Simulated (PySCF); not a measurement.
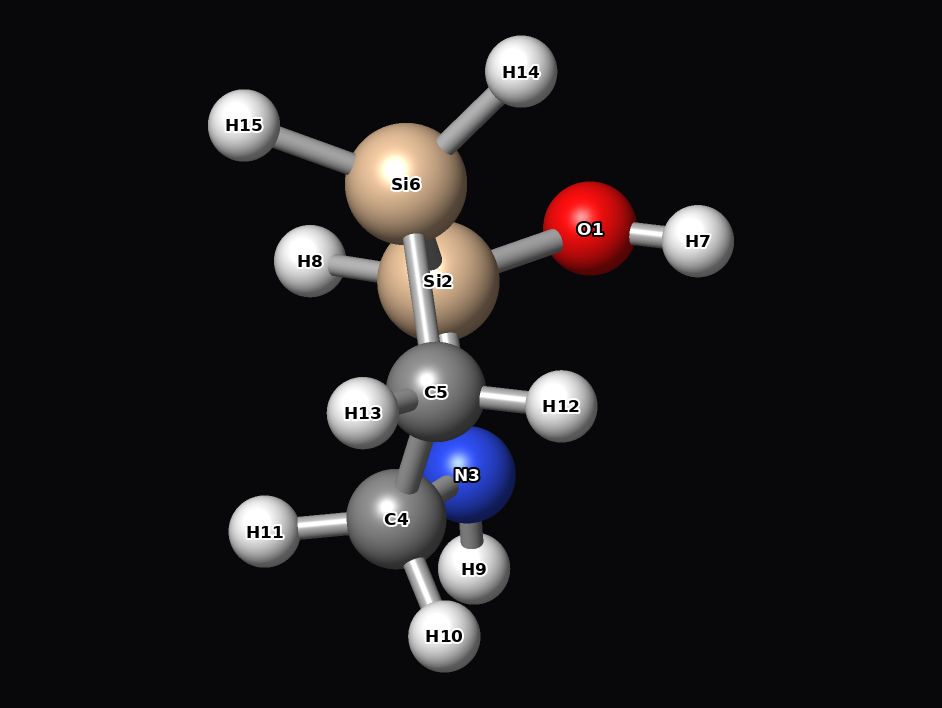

The thickness of each stick grows with its Mayer bond order. Computed geometry: GFN2-xTB optimisation. No frequency run is at hand to confirm it as a minimum. Computed with PBE0/pcSseg-1 (PySCF 2.14.0).

List the Mayer bond orders of O1–Si2, Si2–N3, Si2–Si6, N3–C4, C4–C5, C5–Si6 (bonds between heavy atoms, one of each equivalent set).

```csv
bond,Mayer order,length (Å)
O1–Si2,1.04,1.631
Si2–N3,1.00,1.729
Si2–Si6,0.87,2.297
N3–C4,0.97,1.452
C4–C5,1.03,1.530
C5–Si6,0.90,1.917
```

The geometry is semi-empirical. Around Si such bond lengths and angles can be off by a tenth of an ångström or more and by several degrees, and values that hang on the shape move with them.

Timing: the PBE0/pcSseg-1 NMR shielding run behind this (15 atoms in its input) needed 22 s (wall time) on one thread of Arm Neoverse V1, with a peak memory of 0.74 GiB. The host was shared, so the time is rough.
